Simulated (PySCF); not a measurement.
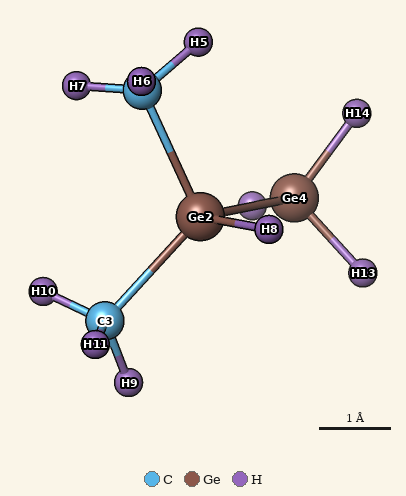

Fig. 1: The structure (ball-and-stick view, seen at a tilt; atoms are numbered from 1 in the order of the input). Sticks mark near contacts.

## NMR shielding calculation of C2H10Ge2

C2H10Ge2, computed with GIAO PBE0/pcSseg-1 NMR shielding, non-relativistic, gas phase (PySCF 2.14.0).

The geometry comes from this level: GFN2-xTB, MD frame at 250 fs, 400 K. It belongs to a series of runs on one base structure; here: MD frame at 250 fs, 400 K. Figures and captions count atoms from 1; the log counts them from 0 in places.

## Input
```
{"job": {"kind": "nmr", "xc": "PBE0", "basis": "pcSseg-1", "pop": false}, "charge": 0, "multiplicity": 1}
C     -1.071200    -1.805300    -0.584000
Ge    -0.257200     0.033200    -0.409300
C     -1.144500     1.129000     1.022400
Ge     2.075700    -0.260000    -0.287600
H     -0.271900    -2.338300    -1.144500
H     -1.867600    -1.738200    -1.244300
H     -1.337400    -2.166800     0.347100
H     -0.488300     0.639900    -1.751800
H     -0.494900     1.940200     1.391800
H     -1.340600     0.438000     1.829900
H     -1.983200     1.597100     0.623900
H      2.766000    -0.549200     1.042500
H      2.535900     1.025400    -0.804600
H      2.623000    -1.190700    -1.323100
```

The first line tells a small driver script what to run in PySCF; the rest is the geometry in Å.

Machine: 1 CPU thread, shared host.

Launched with:
```bash
OMP_NUM_THREADS=1 python <driver script> task.json out
```

## What the program printed
```
coarse grid: 49912 points
cycle   1  E = -4235.0334236355  dE = -1.270e+00  |g| = 1.223e+00  |ddm| = 3.372e+00
cycle   2  E = -4234.9791241567  dE =  5.430e-02  |g| = 1.238e+00  |ddm| = 1.177e+00
cycle   3  E = -4235.1415421902  dE = -1.624e-01  |g| = 1.251e-01  |ddm| = 7.957e-01
cycle   4  E = -4235.1444352881  dE = -2.893e-03  |g| = 2.942e-02  |ddm| = 1.352e-01
cycle   5  E = -4235.1446720628  dE = -2.368e-04  |g| = 4.942e-03  |ddm| = 3.055e-02
cycle   6  E = -4235.1446756193  dE = -3.557e-06  |g| = 1.444e-03  |ddm| = 5.313e-03
final grid: 102216 points
cycle   7  E = -4235.1446836658  dE = -1.058e-07  |g| = 1.611e-03  |ddm| = 3.555e-03
cycle   8  E = -4235.1446836283  dE =  3.742e-08  |g| = 1.950e-03  |ddm| = 2.639e-03
cycle   9  E = -4235.1446840416  dE = -4.133e-07  |g| = 1.368e-04  |ddm| = 1.259e-03
cycle  10  E = -4235.1446840455  dE = -3.880e-09  |g| = 8.289e-06  |ddm| = 1.306e-04
cycle  11  E = -4235.1446840455  dE = -1.273e-11  |g| = 3.470e-06  |ddm| = 1.226e-05
```

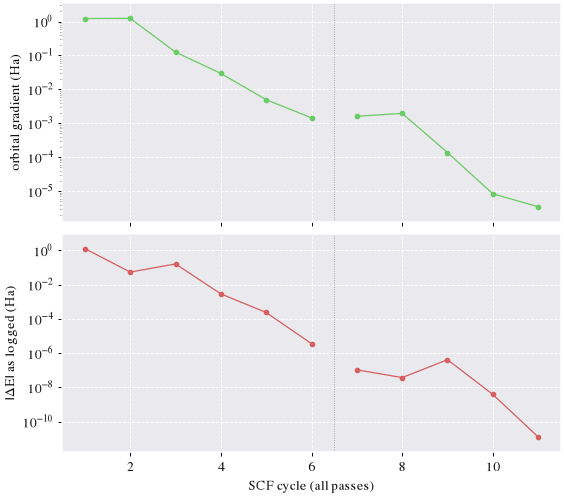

Fig. 2: Convergence of the self-consistent field: orbital gradient and size of the energy change against the SCF cycle. The dotted line marks the change from a coarse to the final integration grid. The first 6 cycles use a coarse grid, the final grid takes over at cycle 7, and the field converges after 11 cycles in all.

```
converged SCF energy = -4235.1446840455

GIAO shielding tensors (ppm)
atom      isotropic    diamagn.    paramagn.     s11        s22        s33       span
  0 C      190.178     252.151     -61.973    177.992    194.839    197.704     19.712
  1 Ge    1472.822    2757.511   -1284.689   1371.177   1498.463   1548.826    177.649
  2 C      191.972     251.508     -59.536    183.548    193.505    198.863     15.315
  3 Ge    1685.479    2756.539   -1071.060   1595.411   1703.668   1757.358    161.948
  4 H       30.879      30.357       0.522     24.163     30.469     38.004     13.841
  5 H       32.271      31.816       0.455     26.490     29.185     41.137     14.647
  6 H       32.489      32.177       0.312     27.105     29.985     40.376     13.270
  7 H       27.854      31.615      -3.761     21.509     22.383     39.671     18.162
  8 H       30.912      30.339       0.573     25.044     28.738     38.953     13.909
  9 H       31.417      30.914       0.504     25.640     29.222     39.390     13.749
 10 H       32.092      31.376       0.715     26.159     28.978     41.138     14.979
 11 H       28.177      28.758      -0.581     21.514     22.778     40.239     18.724
 12 H       29.110      30.432      -1.322     21.292     23.976     42.063     20.771
 13 H       28.725      29.709      -0.985     21.696     23.204     41.274     19.579
```

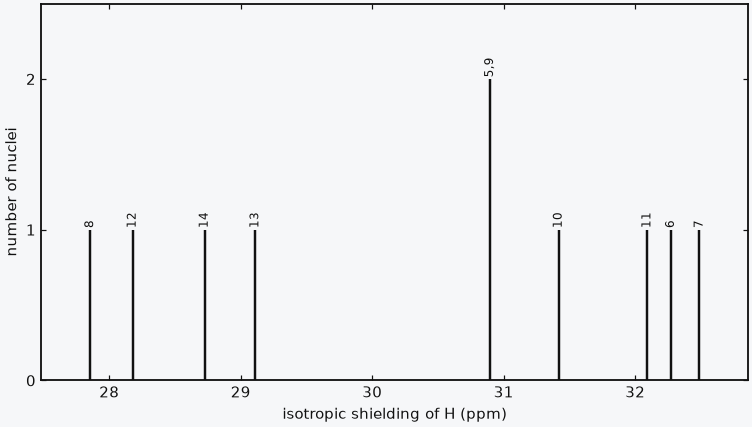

Fig. 3: Isotropic shieldings of the hydrogen nuclei in this fixed geometry, labelled by atom number; shielding grows to the right, so chemical shift grows to the left. The least shielded is H8 (27.9 ppm), the most shielded H7 (32.5 ppm).

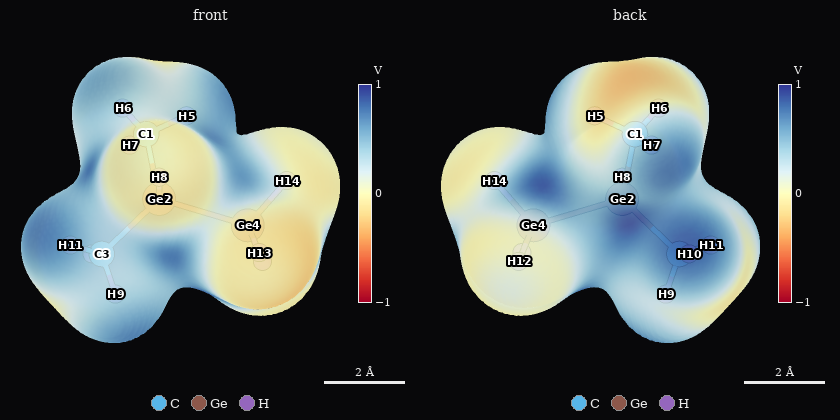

Fig. 4: The molecular electrostatic potential painted on the density surface at 0.002 e/bohr³, seen at a tilt and from behind; red is negative and blue positive.

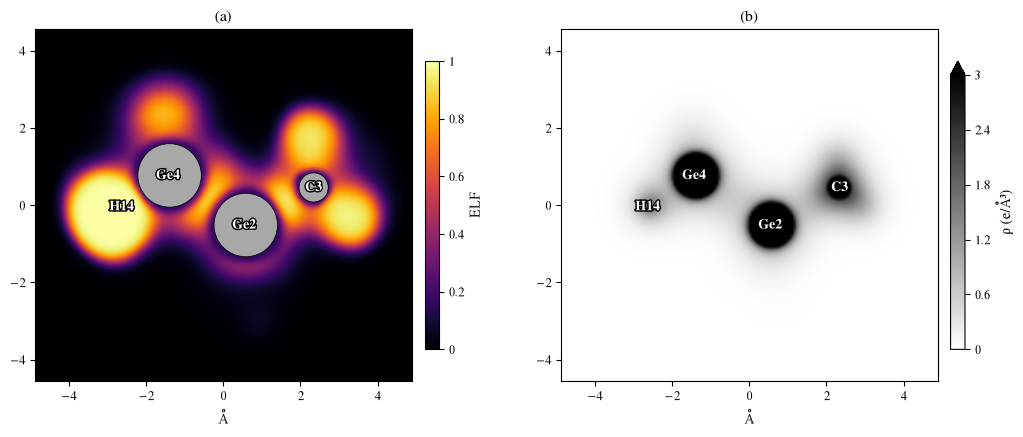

Fig. 5: (a) electron localisation function; (b) electron density on the plane of atoms C3, Ge2 and Ge4. Grey discs, where drawn, cover atomic cores. The section cuts through Ge, C and H sites.

## Summary

| quantity | value |
| --- | --- |
| outcome | converged |
| total energy | −4235.144684 hartree |
| HOMO | −7.74 eV |
| LUMO | 0.53 eV |
| dipole moment | 0.98 D |
| isotropic shielding, C | 190.2 to 192.0 ppm |
| isotropic shielding, Ge | 1472.8 to 1685.5 ppm |
| isotropic shielding, H | 27.9 to 32.5 ppm |
| wall time | 58 s |
| peak memory | 0.87 GiB |

## Remarks

Spin–orbit coupling is left out, which matters for the heavy atoms.

Hardware used: one thread of Intel Xeon at 2.5 GHz. The machine was shared with other jobs.
